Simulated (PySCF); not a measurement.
# Atomic calculation, with input and output: Pb⁵⁺

System: Pb⁵⁺, configuration 1s2 2s2 2p6 3s2 3p6 3d10 4s2 4p6 4d10 4f14 5s2 5p6 5d9, multiplicity 2.
Method: unrestricted HF, jorge-DZP-DKH, spin-free X2C-1e, Gaussian nucleus (PySCF).

## Input
```python
from pyscf import gto, scf, dft, mp, cc
import basis_set_exchange as bse
mol = gto.M(atom="Pb 0 0 0", charge=5, spin=1, symmetry="D2h",
            basis=gto.basis.parse(bse.get_basis("jorge-DZP-DKH", elements=["Pb"], fmt="nwchem", header=False)),
            nucmod="G")
mf = scf.UHF(mol).sfx2c1e()
mf.irrep_nelec = {'Ag': (11, 10), 'B1g': (3, 3), 'B2g': (3, 3), 'B3g': (3, 3), 'Au': (1, 1), 'B1u': (6, 6), 'B2u': (6, 6), 'B3u': (6, 6)}
mf.kernel()
```

The script is an equivalent of what the driver set up; the driver started from orbitals of its own, so the log can be shorter than this script's would be, and it computed the properties (radii, ⟨L²⟩, response) afterwards. It held the occupations shell by shell, which the script's counts by irreducible representation don't always enforce.

Hardware: 1 thread of Arm Neoverse N1, 40 GiB of memory available, shared host.

Launched within a batch (the task file carries these settings):
```bash
OMP_NUM_THREADS=1 python <driver script> TASK.json OUT
```

## Output (extracts)
```
damping factor = 0
level_shift factor = 0
DIIS = <class 'pyscf.scf.diis.CDIIS'>
diis_start_cycle = 1
diis_space = 10
diis_damp = 0
SCF conv_tol = 1e-09
SCF conv_tol_grad = None
number electrons alpha = 39  beta = 38
cycle= 1 E= -20861.2695116629  delta_E= -0.00339  |g|= 0.0174  |ddm|= 0.0606
cycle= 2 E= -20861.2696058022  delta_E= -9.41e-05  |g|= 0.00355  |ddm|= 0.0159
cycle= 3 E= -20861.2696161546  delta_E= -1.04e-05  |g|= 0.000942  |ddm|= 0.00762
cycle= 4 E= -20861.2696173439  delta_E= -1.19e-06  |g|= 9.4e-05  |ddm|= 0.00359
cycle= 5 E= -20861.2696173504  delta_E= -6.43e-09  |g|= 2.63e-05  |ddm|= 0.000211
cycle= 6 E= -20861.2696173511  delta_E= -7.2e-10  |g|= 5.01e-06  |ddm|= 7.41e-05
converged SCF energy = -20861.2696173511  <S^2> = 0.75143012  2S+1 = 2.0014296
```

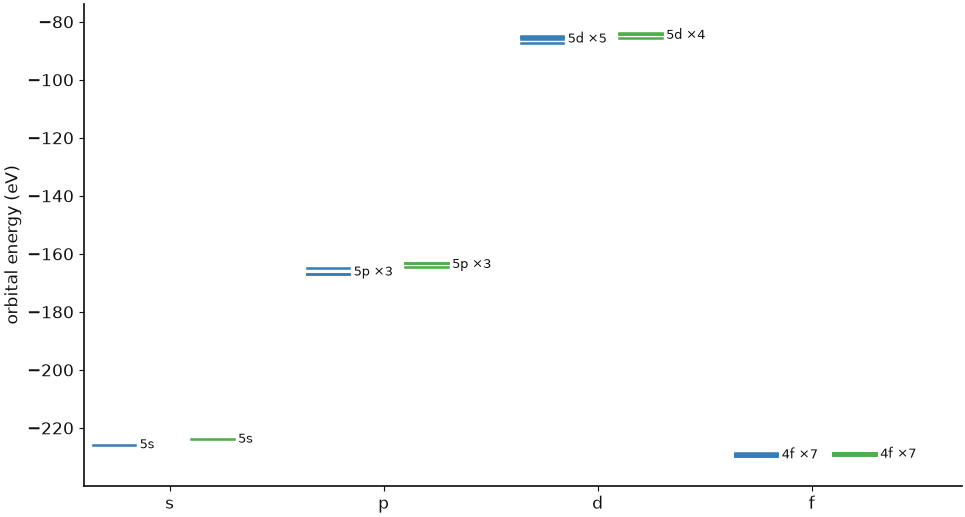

Orbital energies of the mean field, from the top down to −229.8 eV, by angular momentum, α spin at the left of each column and β at the right; ×n counts the orbitals under one label. The highest filled orbital is 5d β at −84.0 eV, the lowest empty one d β at −66.1 eV.

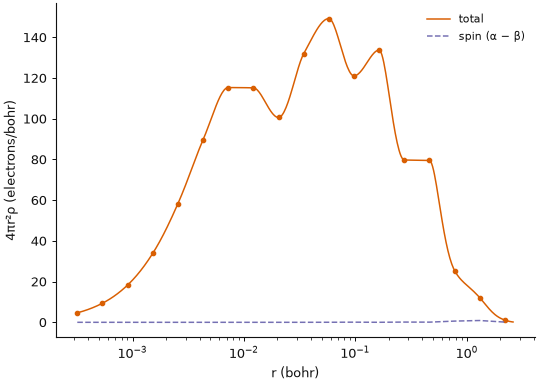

Spherically averaged radial density 4πr²ρ of the mean field and its spin part; markers are the stored points, which are sparse, and the line is a monotone interpolation between them. The largest stored value is 149 electrons/bohr at r = 0.058 bohr. Root-mean-square radii of the shells: 4p 0.434, 4d 0.468, 4f 0.486, 5s 0.918, 5p 1.03, 5d 1.33 bohr.

## Outcome

```
      quantity                value
       outcome            converged
  total energy  −20861.2696 hartree
          ⟨S²⟩                0.751
          ⟨L²⟩                 6.01
SCF iterations                    6
     wall time               0.63 s
```

## What is odd here

The input is odd on purpose: basis of the neutral atom used for a highly charged ion. The program ran to the end. Its numbers are those of this setting; this run alone doesn't show how far the oddity moves them. Radii and densities are those of the two-component orbitals, without the picture-change correction, so the innermost s shells come out slightly too small (about 1 % for 1s near Z = 40, more for heavier atoms).
